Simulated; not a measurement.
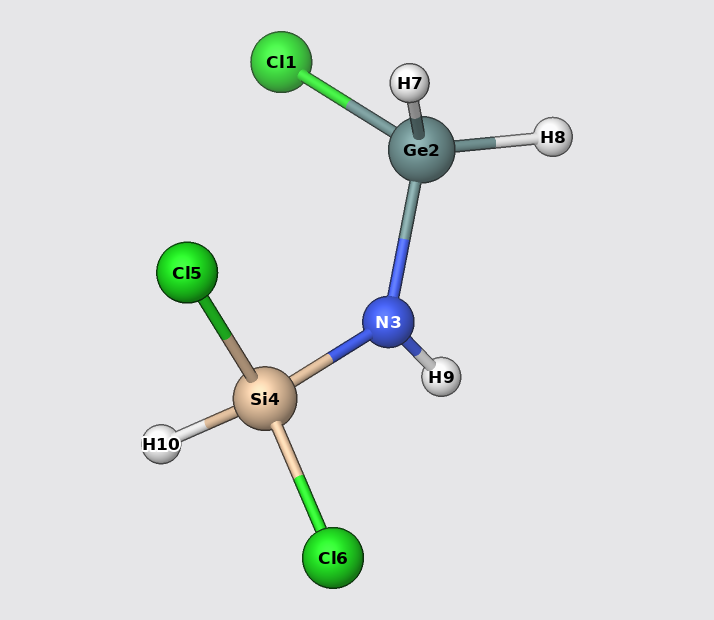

Atoms carry their numbers in the input. The geometry was computed by an optimisation with PBE0-D4/def2-TZVP. No frequency run is at hand to confirm it as a minimum.

Estimate the angles Cl1–Ge2–N3, Cl1–Ge2–H7, Cl1–Ge2–H8, N3–Ge2–H7, N3–Ge2–H8, Ge2–N3–Si4, Ge2–N3–H9, Si4–N3–H9, N3–Si4–Cl5, N3–Si4–Cl6, N3–Si4–H10, Cl5–Si4–Cl6, Cl5–Si4–H10, Cl6–Si4–H10.

```csv
angle,degrees
Cl1–Ge2–N3,109.5
Cl1–Ge2–H7,106.7
Cl1–Ge2–H8,107.1
N3–Ge2–H7,110.8
N3–Ge2–H8,106.9
Ge2–N3–Si4,129.8
Ge2–N3–H9,113.4
Si4–N3–H9,115.6
N3–Si4–Cl5,107.5
N3–Si4–Cl6,109.8
N3–Si4–H10,115.3
Cl5–Si4–Cl6,110.2
Cl5–Si4–H10,108.0
Cl6–Si4–H10,106.1
```

The PBE0-D4/def2-TZVP relaxation behind this needed 20 s of wall time on one NVIDIA H100 GPU, with 2 threads of AMD EPYC 7R13. Shared host and GPU; development build.
